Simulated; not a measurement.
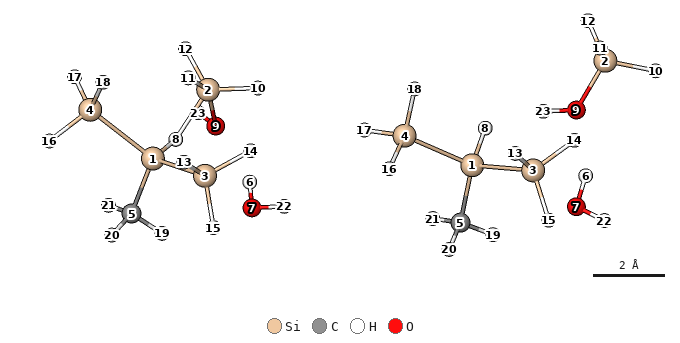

Two geometries of CH16O2Si4 (started from a transition state, displaced along its imaginary mode), drawn at one scale. One is the start of a relaxation, the other its converged end. Style: ball-and-stick. Shown at a tilt.

Method: RKS PBE0-D4/def2-TZVP. Settings: force threshold 0.005 eV/Å; at most 200 steps.

Which of the two is the end point?

The right one is the relaxed one. Over 87 accepted moves (90 points after the start) the energy falls by 47.6 kcal/mol. Largest force component: 1.3 eV/Å at the start, 0.0035 eV/Å at the end. The line search rejected the trial steps at points 8, 33, 78 of the run, counted from 0. The largest move after the best rigid fit is that of H11, 2.27 Å. Largest moves by element: H 2.27 Å, Si 1.90 Å, O 0.94 Å, C 0.41 Å. Some distances before and after: Si1–Si2 2.681 → 5.014 Å, Si2–H8 1.715 → 3.926 Å, Si2–O9 1.828 → 1.655 Å, Si1–H8 1.577 → 1.504 Å. Bonds break, among them: Si2–H8 (1.72 → 3.93 Å). Bond angles that change, for instance: O9–Si2–H11 155.0° → 111.2°, O9–Si2–H12 93.7° → 111.1°, C5–Si1–H8 92.2° → 109.2°. Among other motions, groups turn about Si2–O9 by about 55°, Si1–Si4 by about 40°. The run took about 190 s of wall time on a shared GPU.

Hardware used: one NVIDIA H100 GPU, with 4 threads of AMD EPYC 7R13. The host and GPU were shared, and the program was a development build.
